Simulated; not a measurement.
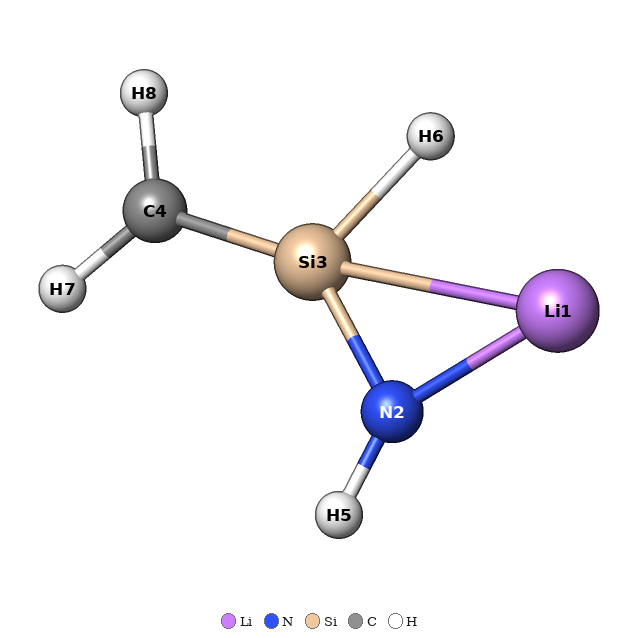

Numbered structure. Computed geometry: PBE0-D4/def2-TZVP optimisation. No frequency run is at hand to confirm it as a minimum.

Estimate the angles N2–Li1–Si3, Li1–N2–Si3, Li1–N2–H5, Si3–N2–H5, Li1–Si3–N2, Li1–Si3–C4, Li1–Si3–H6, N2–Si3–C4, N2–Si3–H6, C4–Si3–H6, Si3–C4–H7, Si3–C4–H8, H7–C4–H8.

```
     angle  degrees
N2–Li1–Si3     40.5
Li1–N2–Si3     95.6
 Li1–N2–H5    144.2
 Si3–N2–H5    120.2
Li1–Si3–N2     43.9
Li1–Si3–C4    174.2
Li1–Si3–H6     57.6
 N2–Si3–C4    141.9
 N2–Si3–H6    101.6
 C4–Si3–H6    116.6
 Si3–C4–H7    124.1
 Si3–C4–H8    119.3
  H7–C4–H8    116.6
```

Cost: the PBE0-D4/def2-TZVP run behind this (8 atoms in its input) needed 23 s of wall time on 2 threads of Arm Neoverse V1. The host was shared, so the time is rough. The program was a development build.
